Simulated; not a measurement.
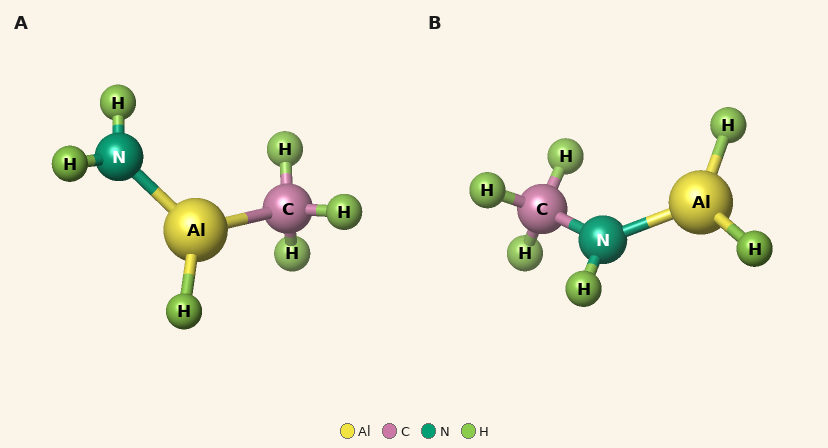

2 stationary structures of one formula. Geometries: PBE0-D4/def2-TZVP. Electronic energies: CCSD(T)/CBS (MP2 limit from def2-TZVPP and def2-QZVPP plus CCSD(T) − MP2), without zero-point energy. Each is one conformer, not always the lowest.

Which structure is the most stable?

Answer. A is lowest (a minimum); B lies 21.0 kcal/mol above it (a minimum).

Give E(B) − E(A) in kcal/mol at these levels too: SPW92 (LDA)/def2-TZVPP; PBE0-D4/def2-TZVP; CAM-B3LYP-D4/def2-TZVPP; CCSD(T)/CBS (MP2 limit from def2-TZVPP and def2-QZVPP plus CCSD(T) − MP2); direct RPA on PBE orbitals (frozen core)/def2-TZVPP; B97M-V/def2-TZVPP; ωB97X-V/def2-TZVPP; BLYP-D4/def2-TZVPP.

```
                                                                    level  E(B) − E(A) (kcal/mol)
                                                   SPW92 (LDA)/def2-TZVPP                   +19.4
                                                        PBE0-D4/def2-TZVP                   +19.6
                                                  CAM-B3LYP-D4/def2-TZVPP                   +19.7
CCSD(T)/CBS (MP2 limit from def2-TZVPP and def2-QZVPP plus CCSD(T) − MP2)                   +21.0
                      direct RPA on PBE orbitals (frozen core)/def2-TZVPP                   +18.1
                                                        B97M-V/def2-TZVPP                   +19.1
                                                       ωB97X-V/def2-TZVPP                   +19.5
                                                       BLYP-D4/def2-TZVPP                   +19.3
```

Time and hardware: 14 of the runs behind this (inputs of 9 atoms) took 0.5 to 45 s of wall time each (median 2.1 s), on 4 threads of AMD EPYC 9B14 or Arm Neoverse V2. For example: BLYP-D4/def2-TZVPP (2 runs), 0.75 to 1.1 s each; CAM-B3LYP-D4/def2-TZVPP (2 runs), 1.1 to 1.6 s each; B97M-V/def2-TZVPP (2 runs), 2.2 to 4.4 s each; PBE0-D4/def2-TZVP vibrational analysis (2 runs), 29 to 45 s each. Each time covers all that its run computed. The hosts were shared with other jobs. The program was a development build.
